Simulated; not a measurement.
**Cl₂GeSi (SMILES [Cl+]1[Si-]2[Cl+][Ge-]12): density, localisation and related maps**

```yaml
atoms:
  - { symbol: Cl, position_ang: [0.4339, 0.3131, 1.5966] }
  - { symbol: Cl, position_ang: [-1.7028, -1.5152, 0.0495] }
  - { symbol: Ge, position_ang: [-0.6595, 0.6357, -0.6048] }
  - { symbol: Si, position_ang: [0.6305, -1.3438, -0.0458] }
```

Geometry: PBE0-D3(BJ)/pcseg-1.

All numbers below come from an electronic-structure code, isolated molecule in a Gaussian basis; Kohn-Sham density functional theory, functional PBE0.

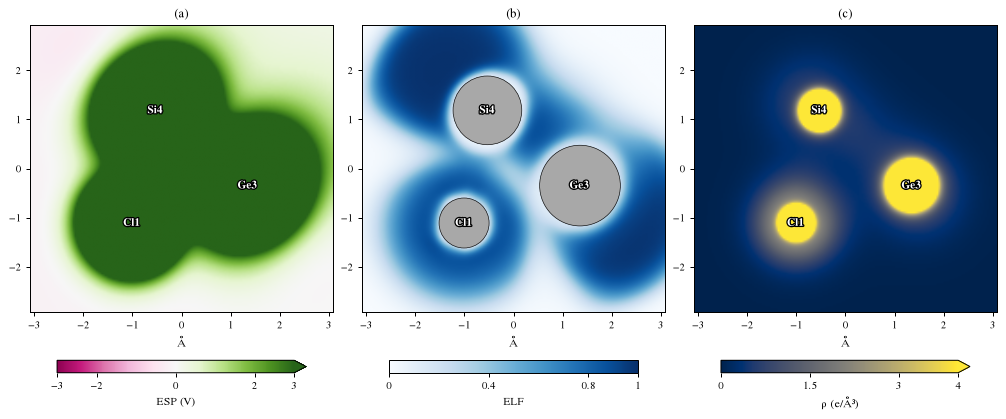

Figure 1. (a) electrostatic potential; (b) ELF; (c) total electron density on the plane of atoms Cl1, Si4 and Ge3. Grey discs cover the atomic cores in the ELF map.

What does the map show?

Answer. Atoms in the plane: Cl, Ge and Si. Si–Cl (2.34 Å): the density is about 0.52 e/Å³ at the midpoint, with its minimum of 0.41 e/Å³ about 0.9 Å from Si; the ELF peaks at about 0.85 between the atoms: a shared but strongly polarised pair. Si–Ge (2.43 Å): ρ is about 0.52 e/Å³ halfway; the ELF peaks at about 0.85 between the atoms; a covalent bond. Ge–Cl (2.48 Å): ρ is about 0.41 e/Å³ halfway; the ELF peaks at about 0.80 in the valence shell of Cl, 0.8 Å from its nucleus, and is about 0.45 at the midpoint. The ELF also peaks beside Cl1 and Si4, away from the bonds: lone-pair regions. In this plane, outside the dense part of the molecule, the potential is most negative (−0.3 V) near Cl1.

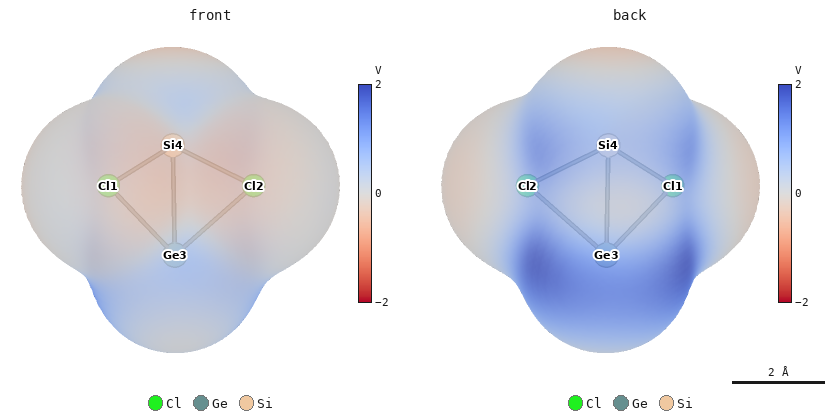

Figure 2. The electrostatic potential painted on the density surface at 0.002 e/bohr³, seen from the front and from behind; the colour scale runs from red (negative) to blue (positive).

Describe the electrostatic potential map.

Answer. The most negative region (about −0.4 V) lies over Cl1 and Cl2, the most positive (about +1.8 V) over Ge3.

What dipole moment does the calculation give?

Answer. Its dipole moment is 1.85 D.

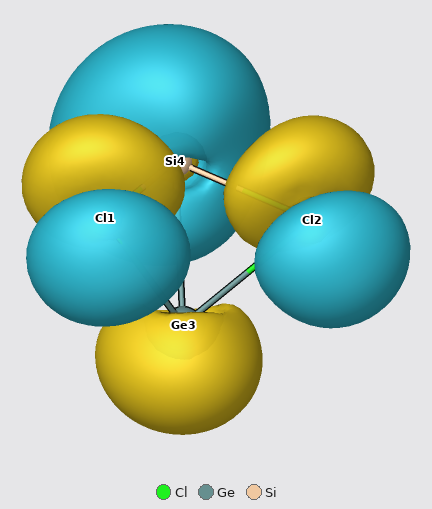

Figure 3. The HOMO−1 at ±0.06 Å⁻³ᐟ² (yellow and cyan are the two phases), seen at a tilt.

What is the character of this orbital?

Answer. Its weight (Hirshfeld) is mainly on Si4 (about 45 %), Cl1 (about 20 %), Cl2 (about 20 %) and Ge3 (about 10 %). Its energy is −8.27 eV.

Run time: the run behind this (4 atoms in its input) took 24 s of wall time on one thread of AMD EPYC (Zen 3). The command was `dft run input.yaml --threads 1 --pin off --max-ram 2610MiB --events-out events.jsonl --progress --plain --runs-dir runs`. The host was shared, and the program was a development build.
